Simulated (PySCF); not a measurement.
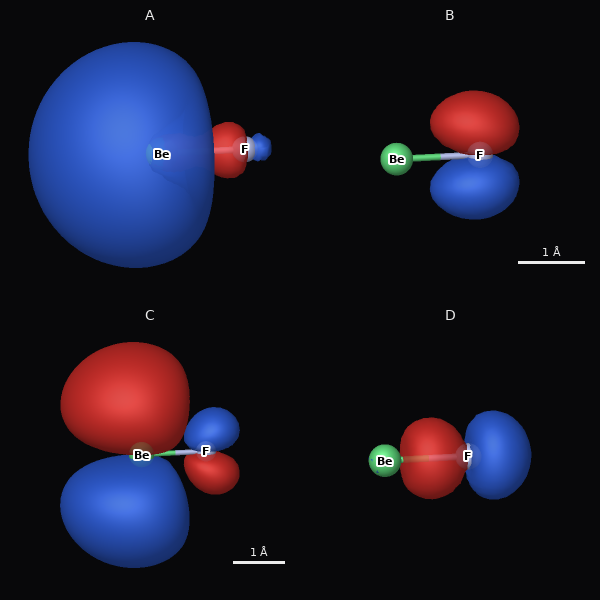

*BeF (charge +1). Four frontier orbitals, each drawn at the value that holds 80 % of its norm (blue and red are the two phases), in no order; of a degenerate pair one member is drawn.*

Method: PBE0/cc-pVTZ(-PP), non-relativistic Hamiltonian with scalar-relativistic core potentials where named, at a bond length of 1.317 Å (PySCF 2.14.0).

Label each orbital by symmetry, say whether it is occupied, and order them by energy.

Orbital D: σ, occupied, −20.65 eV; mainly on F (85 %).
Orbital B: π, occupied, −19.31 eV; mainly on F (90 %).
Orbital A: σ, empty, −11.12 eV; almost wholly on Be.
Orbital C: π, empty, −6.87 eV; mainly on Be (95 %).
